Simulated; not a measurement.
## Single-point calculation of GaP₂

System: GaP₂ (P4₂/mnm, 6 atoms in the cell).
Method: DFT, PBE, dispersion d3bjatm, plane waves, PAW, no spin polarisation.

The structure was made by swapping elements on the sites of another compound; it need not be a known phase. Figures and captions count atoms from 1; the log counts them from 0 in places.

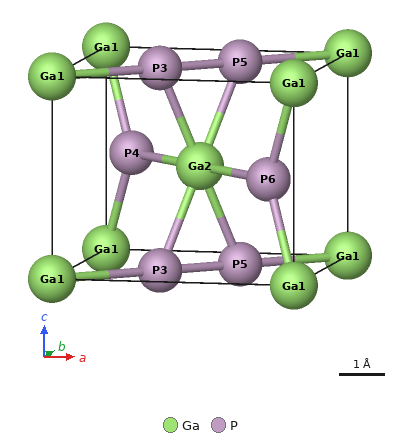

*The input geometry (ball-and-stick view of the cell of the calculation, seen slightly off an axis; atoms are numbered from 1 in the order of the input).*

### Input file
```yaml
crystal:
  lattice:
    - [5.5344296532, 0.0, 0.0]
    - [0.0, 5.5344296532, 0.0]
    - [0.0, 0.0, 4.5558576738]
  atoms:
    - { symbol: Ga, position: [0.0, 0.0, 0.0] }
    - { symbol: Ga, position: [0.5, 0.5, 0.5] }
    - { symbol: P, position: [0.3644788848, 0.3644788848, 0.0] }
    - { symbol: P, position: [0.1355211152, 0.8644788848, 0.5] }
    - { symbol: P, position: [0.6355211152, 0.6355211152, 0.0] }
    - { symbol: P, position: [0.8644788848, 0.1355211152, 0.5] }
basis:
  ecutwfc: 420
kpoints:
  mp_grid: { grid: [8, 8, 10], shift: [0.5, 0.5, 0.5] }
hamiltonian:
  xc: pbe
  dispersion: d3bjatm
scf:
  occupations: { method: gaussian, width: 0.1 }
output:
  forces: true
  eigenvalues: true
  stress: true
```

Hardware: 1 thread of Arm Neoverse V1, 24 GiB of memory available, shared host.

Command:
```bash
dft run input.yaml --threads 1 --pin off --max-ram 2560MiB --backend cpu --events-out ev --progress --plain --runs-dir out
```

### Log
```
Engine: dft, aarch64-unknown-linux-gnu
Pseudopotentials: kind: paw
Pseudopotential: Ga, paw, valence charge 13, recommended cutoff 420 eV (normal), Ga.paw
Pseudopotential: P, paw, valence charge 5, recommended cutoff 420 eV (normal), P.paw
Functional definition: PBE
  parameter kappa = 0.804
  parameter beta = 0.06672455060314922
  exchange = pbe_x(kappa = kappa, mu = beta*pi^2/3)
  correlation = pbe_c(beta = beta)
Crystal: 6 atoms, lattice volume = 139.546 Å³
Basis set: ecut = 420 eV, 2699 PW (Γ), exchange–correlation on 80×80×64 points (8 copies of the dense FFT grid, shifted against one another)
Bands: 29, of which v1, the nominal top of the filled ones, is band 23 counted from 1 (22 counted from 0)
Symmetry: 16 space group operations
Space group: P42/mnm (ITA 136), of the structure as read, at distance tolerance 5.2e-5 Å
k-points: 50 of 640
Non-local potential: Ga, projectors of the file, l = 0: 2, l = 1: 2, l = 2: 3, l = 3: 1
Non-local potential: P, projectors of the file, l = 0: 2, l = 1: 2, l = 2: 2
PAW form: soft (Blöchl's): semilocal exchange-correlation on the pseudo side does not see the compensation charge
PAW one-centre angular grid: Ga, 590 points (default); XC on 64 Gauss nodes
PAW one-centre angular grid: P, 110 points (default); XC on 64 Gauss nodes
Initial density: superposition of atomic densities (neutral atoms: chi_scale 0, normalization atom), corrected by the library's trained network
Initial wavefunctions: pseudopotential atomic-orbital guess
Functional: x = pbe(κ = 0.804, μ = 0.2195149727645171), c = pbe(β = 0.06672455060314922)
SCF iter   1: F=—  HF=-10587.012906 eV  |F-HF|=—  |Δ(HF+E_count)|=         —  Δρ=4.20e-3  dr2=3.57e-2  ethr=1.77e-3  ⟨swp⟩=8.3  Hψ=7705  notcnv=0
preconditioner: auto → Kerker (q_TF=auto, 2.268 Å⁻¹)  [metal: Δε(μ)=0.026 eV  Ē_g=11.607 eV  σ=0.100 eV  W_gap=0.14  n_scr=26 (ndim 8)  ℏωp=21.3 eV  f_vac=0.000  D(μ)=2.98/eV (n_scr^D=18)]
SCF iter   2: F=—  HF=-10587.003478 eV  |F-HF|=—  |Δ(HF+E_count)|=   9.43e-3  Δρ=2.61e-3  dr2=1.14e-2  ethr=7.75e-5  ⟨swp⟩=2.3  Hψ=2954  notcnv=0  defer=7
SCF iter   3: F=—  HF=-10587.003556 eV  |F-HF|=—  |Δ(HF+E_count)|=   7.76e-5  Δρ=1.35e-3  dr2=2.27e-3  ethr=2.48e-5  ⟨swp⟩=2.1  Hψ=2535  notcnv=0  defer=7
SCF iter   4: F=—  HF=-10587.001763 eV  |F-HF|=—  |Δ(HF+E_count)|=   1.79e-3  Δρ=4.13e-4  dr2=2.51e-4  ethr=4.94e-6  ⟨swp⟩=2.0  Hψ=2562  notcnv=0  defer=7
SCF iter   5: F=—  HF=-10587.001852 eV  |F-HF|=—  |Δ(HF+E_count)|=   8.88e-5  Δρ=1.62e-4  dr2=4.08e-5  ethr=5.47e-7  ⟨swp⟩=2.0  Hψ=2593  notcnv=0  defer=7
SCF iter   6: F=—  HF=-10587.001839 eV  |F-HF|=—  |Δ(HF+E_count)|=   1.26e-5  Δρ=6.53e-5  dr2=6.74e-6  ethr=8.87e-8  ⟨swp⟩=2.0  Hψ=2521  notcnv=0  defer=7
SCF iter   7: F=—  HF=-10587.001841 eV  |F-HF|=—  |Δ(HF+E_count)|=   1.81e-6  Δρ=1.30e-5  dr2=3.60e-7  ethr=1.47e-8  ⟨swp⟩=2.0  Hψ=2585  notcnv=0  defer=7
SCF iter   8: F=-10587.001841 eV  HF=-10587.001841 eV  |F-HF|=1.60e-8  |Δ(HF+E_count)|=   1.93e-7  Δρ=5.37e-6  dr2=3.53e-8  ethr=2.17e-10  ⟨swp⟩=11.1  Hψ=7387  notcnv=0
SCF 1 converged in 8 iterations: F = -10587.001841 eV  dr2 = 3.53e-8
  greatest PAW one-centre occupation: 0.995 electrons in one spin orbital (limit 2), on the Ga atom at site 0 (counted from 0), in its partial waves of l = 2
SCF converged after 8 iterations
Free energy (F): -10587.001841 eV
Harris-Foulkes:  -10587.001841 eV  (|F-HF|=1.60e-8)
Internal energy: -10586.986306 eV  (E = F + TS)
E sigma→0 (E₀):  -10586.994073 eV
Entropy (-TS):   -0.015535 eV (-2.589 meV/atom)
Fermi energy:    5.397786 eV
--- Per-component energies (eV) ---
  E_band       = -181.203598
  E_kinetic    = 502.738994
  E_local      = -5036.609909  (includes V_loc(G=0)·N_el)
  E_nonlocal   = 982.113482
  E_hartree    = 2283.500202
  E_xc         = -378.892020
  E_vxc        = -351.631788  (∫ρ·V_xc dr)
  E_paw        = -6250.349891  (= ΣΔE_a)
  E_vpaw       = -844.800680  (= ΣTr[D̂ρ^β])
  E_aug_tail   = -0.000218  (compensation charges beyond the density's cutoff)
  E_ewald      = -2687.908546
  E_disp       = -1.578400  (pairwise vdW)
  E_smearing   = -0.015535  (= −TS)
  E_closure    = 0.000000  (closes the sum)
  Σ components = -10587.001841   (vs F -10587.001841, Δ=0.00e0)
--- Forces (eV/Å), atoms counted from 1 ---
  atom   1  Ga     0.00000000    -0.00000000    -0.00000000
  atom   2  Ga     0.00000000    -0.00000000    -0.00000000
  atom   3  P      0.04211415     0.04211415     0.00000000
  atom   4  P     -0.04211415     0.04211415    -0.00000000
  atom   5  P     -0.04211415    -0.04211415    -0.00000000
  atom   6  P      0.04211415    -0.04211415     0.00000000
  max |Σ_I F_I| component: 6.94e-18 eV/Å
--- Stress (GPa, compression-positive) ---
       -2.192327       0.000000      -0.000000
        0.000000      -2.192327      -0.000000
       -0.000000      -0.000000      -1.194480
  P = ⅓ Tr σ = -1.8597 GPa (-18.597 kbar)
--- Band table (eV; the first three rows and the last of 50) ---
  k-point 0: bands = ["-9.5327", "-9.5078", "-9.2556", "-9.2552", "-9.2435", "-9.2431", "-9.2151", "-9.2129", "-9.2107", "-9.2078", "-7.6025", "-6.4851", "-2.7227", "-2.6912", "0.0186", "0.9673", "1.0570", "1.9353", "2.8310", "2.8423", "3.9275", "4.1560", "4.5352", "5.5956", "5.6501", "6.8957", "7.3213", "7.4109", "9.3120"]
  k-point 1: bands = ["-9.5022", "-9.4706", "-9.2571", "-9.2568", "-9.2476", "-9.2471", "-9.2146", "-9.2105", "-9.2100", "-9.2080", "-7.5613", "-6.5194", "-2.6570", "-2.6433", "-0.8453", "0.1421", "1.7691", "2.3905", "2.8715", "3.0830", "4.0337", "4.4838", "4.9649", "5.0098", "5.2781", "6.7967", "7.4195", "7.6027", "9.6095"]
  k-point 2: bands = ["-9.4507", "-9.4126", "-9.2604", "-9.2603", "-9.2532", "-9.2527", "-9.2138", "-9.2085", "-9.2078", "-9.2058", "-7.4731", "-6.5990", "-2.5787", "-2.5446", "-1.4956", "-0.6960", "2.2259", "2.6922", "2.8807", "3.1560", "4.2376", "4.4442", "4.4677", "5.3652", "6.4066", "6.4449", "7.1181", "7.3910", "10.0230"]
  k-point 49: bands = ["-9.3481", "-9.3476", "-9.2697", "-9.2696", "-9.2590", "-9.2590", "-9.2098", "-9.2097", "-9.1976", "-9.1973", "-6.9348", "-6.9256", "-2.7537", "-2.6010", "-2.0572", "-1.8350", "1.6609", "1.7119", "2.8891", "3.1026", "4.9421", "4.9990", "6.4156", "6.6592", "6.7619", "6.8027", "8.8556", "8.9067", "10.4450"]
```

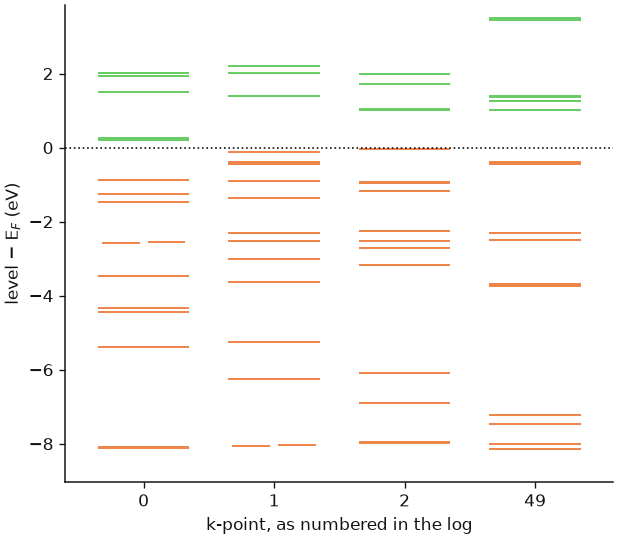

*Kohn–Sham levels near the Fermi level (dotted) at the few k-points that the log prints; levels within 0.02 eV of each other stand side by side.*

The system is metallic on the full mesh.

### Results in brief

```csv
quantity,value
outcome,converged
space group (tolerance 0.01 Å),P4₂/mnm (136)
electrons treated,46
free energy,−10587.0018 eV
Fermi energy,5.398 eV
gap on the k-point mesh,none (metallic)
pressure,−1.86 GPa
largest force (length of the vector),0.060 eV/Å
wall time,14 s
peak memory,0.44 GiB
```

### Notes

Settings chosen away from the usual ones: kpoints.mp_grid.shift set to [0.5, 0.5, 0.5]; hamiltonian.dispersion set to d3bjatm.
